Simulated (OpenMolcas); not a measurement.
## Spin-orbit calculation, with input and output: SiH4O3 (part 1 of 4)

- system: SiH4O3, SMILES O[SiH](O)O
- method: CASPT2/ANO-R1, sfX2C (OpenMolcas 26.06)

The run did not end well. The geometry comes from this level: PBE0-D4/def2-TZVP.

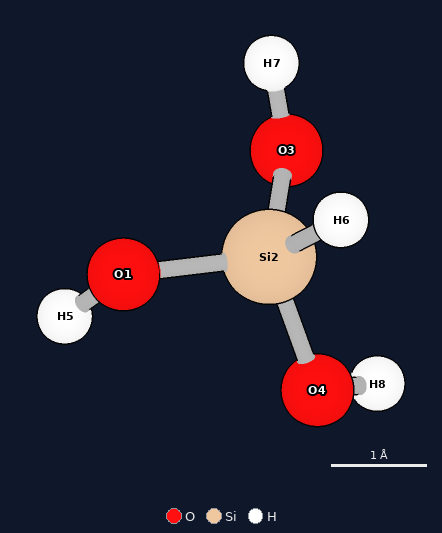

**Figure 1.** The input geometry (ball-and-stick view, seen at a tilt; atoms are numbered from 1 in the order of the input). Bond lengths as drawn: H–O 0.96 Å, H–Si 1.48 Å and O–Si 1.63 to 1.64 Å.

The input
```
* H4O3Si CASPT2

&GATEWAY
 Coord
 8
 bohr
 O      0.10941514     3.05908865    -0.42518838
 Si    -0.32427700     0.15609138     0.50871427
 O      2.20965676    -1.62724317     0.37133118
 O     -2.36366944    -1.20885780    -1.36305945
 H      0.33410358     3.34443730    -2.20058607
 H     -1.21471595     0.39570865     3.14072482
 H      3.58084203    -1.23777061     1.48683651
 H     -2.15750032    -2.98897981    -1.62459755
 Basis
 ANO-R1
 Group
 NoSym
 RICD
 AMFI
 AngMom
 0.0 0.0 0.0

&SEWARD

&RASSCF
 FileOrb
 $CurrDir/step2.RasOrb
 Spin
 1
 Nactel
 2 0 0
 Inactive
 20
 Ras2
 2
 CIRoot
 3 3 1
 OrbListing
 Few
 OrbAppear
 Compact

&CASPT2
 Multistate
 all
 IPEA
 0.15
>>> COPY $Project.JobMix JOB001

&RASSCF
 FileOrb
 $CurrDir/step2.RasOrb
 Spin
 3
 Nactel
 2 0 0
 Inactive
 20
 Ras2
 2
 OrbListing
 Few
 OrbAppear
 Compact

&CASPT2
 IPEA
 0.15
>>> COPY $Project.JobMix JOB002

&RASSI
 NrOfJobIphs
 2 all
 SpinOrbit
 EJob
 SOCoupling
 10
```

Hardware: 1 thread of Intel Xeon @ 2.50GHz (Skylake/Cascade Lake), 160 GiB of memory available, shared host.

Run as:
```bash
export MOLCAS_MEM=1860
pymolcas step4.input > step4.log
```

The program's output
```
--- Start Module: gateway ---

                                              &GATEWAY

                       available to each process: 1.9 GB of memory, 1 thread

++    Symmetry information:
      ---------------------

                    Character Table for C1

                             E
                    a        1  x, y, xy, Rz, z, xz, Ry, yz, Rx, I
--

++    Basis set information:
      ----------------------

      Basis set label: O.ANO-R...3S2P1D.

      Electronic valence basis set:
      ------------------
      Associated Effective Charge   8.000000 au
      Associated Actual Charge      8.000000 au
      Nuclear Model: Finite nucleus - Gaussian distribution
        Gaussian exponent, Xi/bohr**(-2):  5.86314E+08

      Shell  nPrim  nBasis  Cartesian Spherical Contaminant
         s      13       3        X
         p       8       2        X
         d       4       1                 X

      Basis set label: SI.ANO-R...4S3P1D.

      Electronic valence basis set:
      ------------------
      Associated Effective Charge  14.000000 au
      Associated Actual Charge     14.000000 au
      Nuclear Model: Finite nucleus - Gaussian distribution
        Gaussian exponent, Xi/bohr**(-2):  4.34677E+08

      Shell  nPrim  nBasis  Cartesian Spherical Contaminant
         s      16       4        X
         p      11       3        X
         d       7       1                 X

      Basis set label: O.ANO-R...3S2P1D.

      Electronic valence basis set:
      ------------------
      Associated Effective Charge   8.000000 au
      Associated Actual Charge      8.000000 au
      Nuclear Model: Finite nucleus - Gaussian distribution
        Gaussian exponent, Xi/bohr**(-2):  5.86314E+08

      Shell  nPrim  nBasis  Cartesian Spherical Contaminant
         s      13       3        X
         p       8       2        X
         d       4       1                 X

      Basis set label: H.ANO-R...2S1P.

      Electronic valence basis set:
      ------------------
      Associated Effective Charge   1.000000 au
      Associated Actual Charge      1.000000 au
      Nuclear Model: Finite nucleus - Gaussian distribution
        Gaussian exponent, Xi/bohr**(-2):  2.12482E+09

      Shell  nPrim  nBasis  Cartesian Spherical Contaminant
         s       7       2        X
         p       4       1        X
--

++    Molecular structure info:
      -------------------------

                    ************************************************
                    **** Cartesian Coordinates / bohr, angstrom ****
                    ************************************************

     Center  Label                x              y              z                     x              y              z
        1      O1               0.109415       3.059089      -0.425188              0.057900       1.618800      -0.225000
        2      SI2             -0.324277       0.156091       0.508714             -0.171600       0.082600       0.269200
        3      O3               2.209657      -1.627243       0.371331              1.169300      -0.861100       0.196500
        4      O4              -2.363669      -1.208858      -1.363059             -1.250800      -0.639700      -0.721300
        5      H5               0.334104       3.344437      -2.200586              0.176800       1.769800      -1.164500
        6      H6              -1.214716       0.395709       3.140725             -0.642800       0.209400       1.662000
        7      H7               3.580842      -1.237771       1.486837              1.894900      -0.655000       0.786800
        8      H8              -2.157500      -2.988980      -1.624598             -1.141700      -1.581700      -0.859700

                    ***************************************
                    *    InterNuclear Distances / bohr    *
                    ***************************************

               1 O1            2 SI2           3 O3            4 O4            5 H5            6 H6
    1 O1       0.000000
    2 SI2      3.080204        0.000000
    3 O3       5.196842        3.101609        0.000000
    4 O4       5.021067        3.086381        4.909019        0.000000
    5 H5       1.812166        4.235484        5.903394        5.358351        0.000000
    6 H6       4.643560        2.788867        4.846463        4.917194        6.294716        0.000000
    7 H7       5.845481        4.260226        1.810025        6.592417        6.718261        5.329257
    8 H8       6.569370        4.219384        4.991004        1.811006        6.830229        5.920579

               7 H7            8 H8
    7 H7       0.000000
    8 H8       6.758426        0.000000

                    *******************************************
                    *    InterNuclear Distances / angstrom    *
                    *******************************************

               1 O1            2 SI2           3 O3            4 O4            5 H5            6 H6
    1 O1       0.000000
    2 SI2      1.629974        0.000000
    3 O3       2.750050        1.641301        0.000000
    4 O4       2.657034        1.633242        2.597741        0.000000
    5 H5       0.958957        2.241322        3.123942        2.835517        0.000000
    6 H6       2.457266        1.475805        2.564638        2.602067        3.331020        0.000000
    7 H7       3.093295        2.254415        0.957824        3.488557        3.555150        2.820121
    8 H8       3.476361        2.232802        2.641125        0.958343        3.614401        3.133035

               7 H7            8 H8
    7 H7       0.000000
    8 H8       3.576405        0.000000
--

            Nuclear Potential Energy            189.25012245 au

--- Stop Module: gateway /rc=_RC_ALL_IS_WELL_ ---
--- Module gateway spent 1 second ---

--- Start Module: seward ---

                                              &SEWARD

                       available to each process: 1.9 GB of memory, 1 thread

               SEWARD will generate:
                  Multipole Moment integrals up to order  2
                  Kinetic Energy integrals
                  Nuclear Attraction integrals (finite nuclei - Gaussian type)
                  One-Electron Hamiltonian integrals
                  Velocity integrals
                  Relativistic X2C integrals
                  Orbital angular momentum around (  0.0000   0.0000   0.0000 )
                  Velocity quadrupole around ( -0.1155   0.0930  -0.0953 )
                  Atomic mean-field integrals
                  RI decomposed two-electron repulsion integrals stored Cholesky style
                   - acCD auxiliary basis
                   - CD Threshold:   1.00E-04

                   Integrals are discarded if absolute value <: 1.00E-14
                   Integral cutoff threshold is set to       <: 1.00E-16

            Nuclear Potential Energy            189.25012245 au

      Basis set specifications :
      Symmetry species         a
      Basis functions           80

--- Stop Module: seward /rc=_RC_ALL_IS_WELL_ ---
--- Module seward spent 3 seconds ---

--- Start Module: rasscf ---

                                              &RASSCF

                       available to each process: 1.9 GB of memory, 1 thread

      Header of the ONEINT file:
      --------------------------

      OrdInt status: non-squared

      Cartesian coordinates in angstrom:
      -----------------------------------------------------
      No.  Label        X            Y            Z
      -----------------------------------------------------
       1   O1         0.05790000   1.61880000  -0.22500000
       2   SI2       -0.17160000   0.08260000   0.26920000
       3   O3         1.16930000  -0.86110000   0.19650000
       4   O4        -1.25080000  -0.63970000  -0.72130000
       5   H5         0.17680000   1.76980000  -1.16450000
       6   H6        -0.64280000   0.20940000   1.66200000
       7   H7         1.89490000  -0.65500000   0.78680000
       8   H8        -1.14170000  -1.58170000  -0.85970000
      -----------------------------------------------------
      Nuclear repulsion energy =  189.25012245

++    Wave function specifications:
      -----------------------------

      Number of closed shell electrons          40
      Number of electrons in active shells       2
      Max number of holes in RAS1 space          0
      Max nr of electrons in RAS3 space          0
      Number of inactive orbitals               20
      Number of active orbitals                  2
      Number of secondary orbitals              58
      Spin quantum number                      0.0
      State symmetry                             1
--

++    Orbital specifications:
      -----------------------

      Symmetry species                           1
                                                 a
      Frozen orbitals                            0
      Inactive orbitals                         20
      Active orbitals                            2
      RAS1 orbitals                              0
      RAS2 orbitals                              2
      RAS3 orbitals                              0
      Secondary orbitals                        58
      Deleted orbitals                           0
      Number of basis functions                 80
--

++    CI expansion specifications:
      ----------------------------

      Number of CSFs                             3
      Number of spin combinations                3
      Number of determinants                     4
      Number of root(s) required                 3
      Root chosen for geometry opt.              3
      CI roots used                              1     2     3
      weights                                0.333 0.333 0.333
      highest root included in the CI            3
      max. size of the explicit Hamiltonian      3
--

++    Optimization specifications:
      ----------------------------

      RASSCF algorithm: LK RI/DF
      Maximum number of macro iterations       200
      Maximum number of SX iterations          100
      Threshold for RASSCF energy            1.000E-08
      Threshold for max MO rotation          1.000E-01
      Threshold for max BLB element          1.000E-04
      Level shift parameter                  5.000E-01
      Make Quasi-Newton update
--

      The MO-coefficients are taken from the file:
      step2.RasOrb
      Title: RASSCF average (pseudo-natural) orbitals

      Total molecular charge    0.00

      ************************************************************************************************************************
      *                                            Wave function control section                                             *
      ************************************************************************************************************************

                                         RASSCF iterations: Energy and convergence statistics
                                         ----------------------------------------------------

          iter iter root      energy       change     param      element    value   shift minimum  type update hh:mm:ss
 Nr of preliminary CI iterations:   1
        1   1    3    0  -516.43746871    0.00E+00  -4.19E-06   20  32 1  3.03E-06   0.24   0.00    SX    NO    0:00:00
        2   1    3    0  -516.43746871   -2.20E-10  -3.59E-06   18  21 1  2.51E-06   0.24   0.00    SX    NO    0:00:00
        3   1    3    0  -516.43746871   -9.21E-11  -2.99E-06   18  21 1  2.09E-06   0.24   0.00    SX    NO    0:00:00
        4   1    3    0  -516.43746871   -5.09E-11  -2.53E-06   18  21 1  1.77E-06   0.24   0.00    SX    NO    0:00:00
      Convergence after  4 iterations
        5   1    3    0  -516.43746871   -3.09E-11  -2.53E-06   18  21 1  1.49E-06   0.24   0.00    SX    NO    0:00:00

      ************************************************************************************************************************
                                                      Wave function printout:
                       occupation of active orbitals, and spin coupling of open shells (u,d: Spin up or down)
      ************************************************************************************************************************

      Note: transformation to natural orbitals
      has been made, which may change the order of the CSFs.

      printout of CI-coefficients larger than  0.05 for root  1
      energy=    -516.821175
      conf/sym  11     Coeff  Weight
             1  20   0.12630 0.01595
             2  ud  -0.49876 0.24876
             3  02   0.85749 0.73529

      printout of CI-coefficients larger than  0.05 for root  2
      energy=    -516.508783
      conf/sym  11     Coeff  Weight
             1  20  -0.50325 0.25326
             2  ud   0.71270 0.50795
             3  02   0.48867 0.23879

      printout of CI-coefficients larger than  0.05 for root  3
      energy=    -515.982448
      conf/sym  11     Coeff  Weight
             1  20   0.85486 0.73079
             2  ud   0.49325 0.24330
             3  02   0.16098 0.02592

      Natural orbitals and occupation numbers for root  1
      sym 1:   0.000517   1.999483

      Natural orbitals and occupation numbers for root  2
      sym 1:   1.020623   0.979377

      Natural orbitals and occupation numbers for root  3
      sym 1:   1.999490   0.000510

      ************************************************************************************************************************
      *                                                    Final results                                                     *
      ************************************************************************************************************************

++    Final optimization conditions:
      ------------------------------

      Average CI energy                            -516.43746871
      RASSCF energy for state  3                   -515.98244782
      Super-CI energy                                -0.00000000
      RASSCF energy change                           -0.00000000
      Max change in MO coefficients              -2.948E-06
      Max non-diagonal density matrix element    -2.533E-06
      Maximum BLB matrix element                  1.492E-06
      (orbital pair  18,  21 in symmetry   1)
      Norm of electronic gradient            3.877E-01
--

      Final state energy(ies):
      ------------------------

::    RASSCF root number  1 Total energy:   -516.82117531
::    RASSCF root number  2 Total energy:   -516.50878299
::    RASSCF root number  3 Total energy:   -515.98244782

++    Molecular orbitals:
      -------------------

      Pseudonatural active orbitals and approximate occupation numbers

      MOLECULAR ORBITALS FOR SYMMETRY SPECIES 1: a

      INDEX  ENERGY  OCCUPATION COEFFICIENTS ...
          1  -69.0528    2.0000
                15 SI2    1s     ( 0.9994)
          2  -20.7773    2.0000
                 1 O1     1s     ( 1.0001)
          3  -20.6293    2.0000
                33 O3     1s     ( 1.0001)
          4  -20.6021    2.0000
                47 O4     1s     ( 1.0001)
          5   -6.2618    2.0000
                16 SI2    2s     ( 0.9985)
          6   -4.3431    2.0000
                22 SI2    2py    ( 0.9737)  25 SI2    2pz    (-0.2255)
          7   -4.3410    2.0000
                19 SI2    2px    ( 0.9686)  25 SI2    2pz    ( 0.2384)
          8   -4.3391    2.0000
                19 SI2    2px    ( 0.2463)  22 SI2    2py    (-0.2168)  25 SI2    2pz    (-0.9440)
          9   -1.4932    2.0000
                 2 O1     2s     (-0.8274)   6 O1     2py    ( 0.1001)  61 H5     1s     (-0.1482)
         10   -1.4016    2.0000
                 2 O1     2s     ( 0.1508)  34 O3     2s     (-0.7109)  48 O4     2s     (-0.3297)  71 H7     1s     (-0.1344)

         11   -1.3702    2.0000
                34 O3     2s     (-0.3562)  48 O4     2s     ( 0.7175)  76 H8     1s     ( 0.1381)
         12   -0.8838    2.0000
                 6 O1     2py    (-0.3993)   8 O1     2pz    ( 0.5085)  17 SI2    3s     ( 0.3219)  23 SI2    3py    ( 0.1455)
                36 O3     2px    (-0.1235)  52 O4     2py    ( 0.1161)  61 H5     1s     (-0.2486)  62 H5     2s     ( 0.1554)

         13   -0.7960    2.0000
                 2 O1     2s     ( 0.1530)   6 O1     2py    ( 0.1172)   8 O1     2pz    ( 0.3949)  17 SI2    3s     (-0.2341)
                23 SI2    3py    ( 0.1818)  36 O3     2px    ( 0.4229)  40 O3     2pz    ( 0.1821)  50 O4     2px    (-0.1617)
                52 O4     2py    (-0.2365)  54 O4     2pz    (-0.1417)  61 H5     1s     (-0.1268)  71 H7     1s     ( 0.2043)
                72 H7     2s     (-0.1351)  76 H8     1s     ( 0.1408)
         14   -0.7530    2.0000
                 2 O1     2s     (-0.1219)   6 O1     2py    (-0.2639)   8 O1     2pz    (-0.2219)  20 SI2    3px    (-0.2154)
                36 O3     2px    ( 0.4034)  40 O3     2pz    ( 0.1886)  52 O4     2py    ( 0.4171)  54 O4     2pz    ( 0.1135)
                71 H7     1s     ( 0.2239)  72 H7     2s     (-0.1255)  76 H8     1s     (-0.1972)  77 H8     2s     ( 0.1303)
```

The OpenMolcas run behind this (8 atoms in its input) lasted 13 s of wall time on one thread of Intel Xeon Platinum 8259CL (Skylake/Cascade Lake). The machine was shared, so the time is rough.
